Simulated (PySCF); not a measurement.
## Electronic structure of ThP (doublet) in real space

```yaml
atoms:
  - { symbol: Th, position_ang: [0.0000, 0.0000, -0.2822] }
  - { symbol: P, position_ang: [0.0000, 0.0000, 2.1138] }
```

Method: PBE0/ANO-RCC-VDZP, spin-free X2C-1e, Gaussian nucleus, at a bond length of 2.396 Å in PySCF 2.14.0.

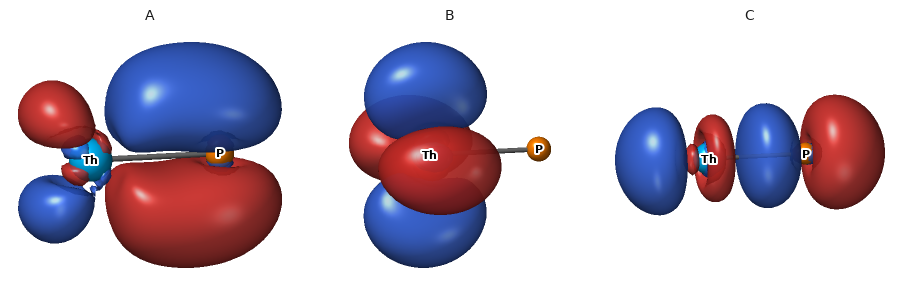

Figure 1. Three frontier β-spin orbitals, each drawn at the value that holds 80 % of its norm (red and blue are the two phases), in no order; of a degenerate pair one member is drawn.

Label each orbital by symmetry, say whether it is occupied, and order them by energy.

Orbital A: π, occupied in this spin, −5.51 eV; bonding, with no node between the atoms.
Orbital C: σ, occupied in this spin, −5.36 eV; shared between the atoms (Th 40 %, P 60 %).
Orbital B: δ, empty in this spin, −1.83 eV; almost wholly on Th.

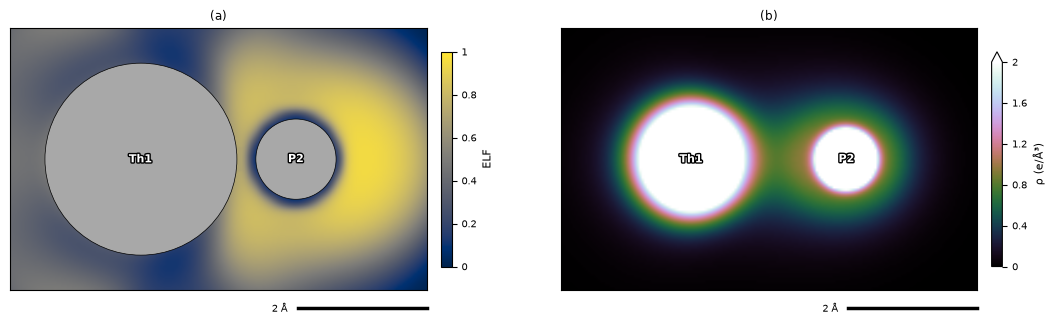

Figure 2. (a) ELF; (b) electron density on a plane that holds the molecular axis. Grey discs cover the atomic cores in the ELF map.

Interpret the plot.

- The plane passes through Th and P nuclei.
- Th–P (2.40 Å): the density is about 0.85 e/Å³ at the midpoint; the ELF peaks at about 0.70 in the valence shell of P, 0.9 Å from its nucleus, and is about 0.50 at the midpoint.

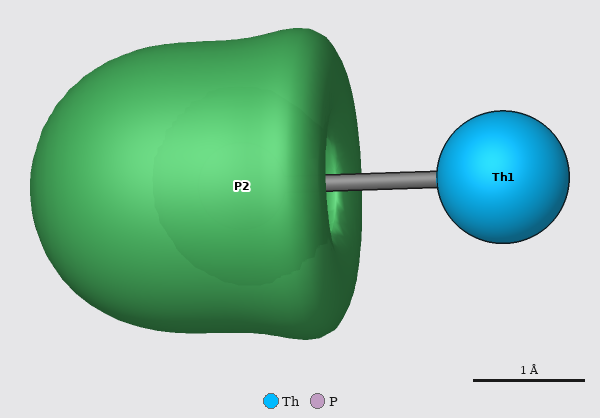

Figure 3. Isosurface of the electron localisation function at 0.75 (green), seen from one side. Core shells and regions of very low density are left out.

Identify the bonds, lone pairs and shells in this picture.

The ELF exceeds this value in one ring or bowl of non-bonding electrons around P.
